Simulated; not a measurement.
Input

```
crystal:
  periodic: [false, false, false]
  atoms:
    - { symbol: B, position_ang: [-0.002996, 0.262261, 0.064866] }
    - { symbol: F, position_ang: [-0.005674, 0.536714, 1.354803] }
    - { symbol: F, position_ang: [1.135556, 0.18762, -0.587518] }
    - { symbol: F, position_ang: [-1.140951, 0.127383, -0.578806] }
    - { symbol: H, position_ang: [0.076727, -2.050222, 0.66547] }
    - { symbol: H, position_ang: [0.048738, -1.589655, 1.215386] }
basis:
  gaussian: { orbitals: def2-SVPD }
hamiltonian:
  xc: pbe0
  dispersion: d4
relax:
  f_tol: 0.03
  max_steps: 50
output:
  orbitals: {}
```

Command:

```sh
dft run input.yaml --threads 2 --pin off --max-ram 3072MiB --backend cpu --events-out ev --progress --plain --runs-dir out
```

The fields are those of the run's last geometry, not of the input's.

Method: RKS PBE0-D4/def2-SVPD.

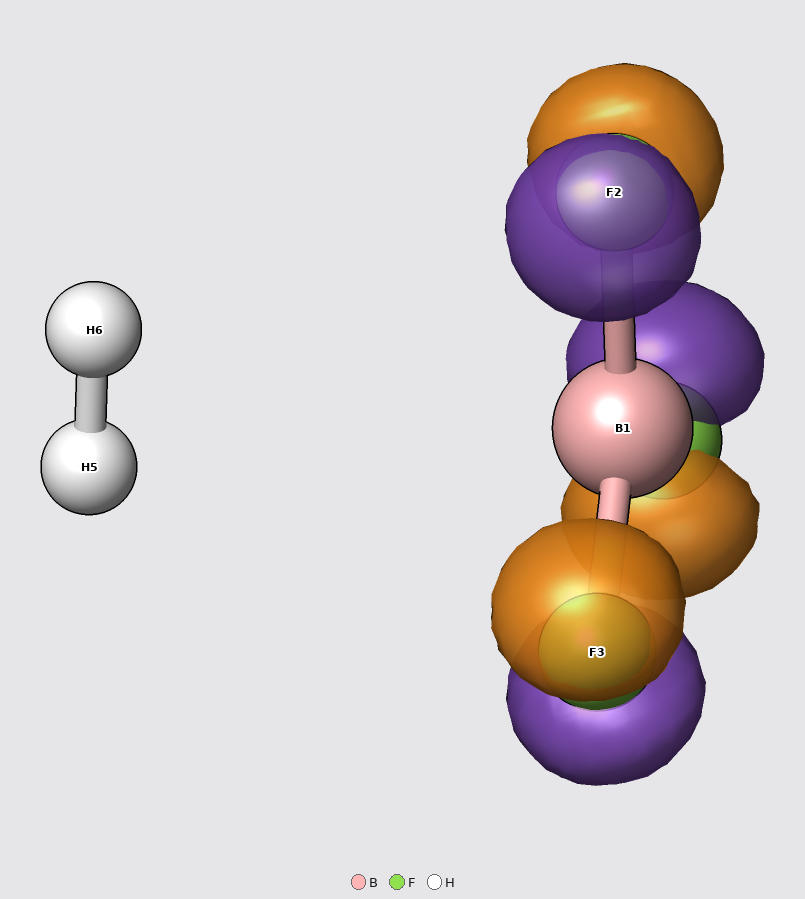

BF3···H2. The HOMO at ±0.3 Å⁻³ᐟ² (orange and purple are the two phases), seen at a tilt.

### Describe this orbital and give its energy.

Its weight (Hirshfeld) is mainly on F3 (about 30 %), F4 (about 30 %) and F2 (about 30 %); largely a combination of lone pairs on F3, F4 and F2. Its energy is −12.33 eV.

Time and hardware: a run of the PBE0-D4/def2-SVPD relaxation behind this (6 atoms in its input) took 9.8 s of wall time on 2 threads of Arm Neoverse V1, with a peak memory of 0.17 GiB. The host was shared with other jobs. The program was a development build.
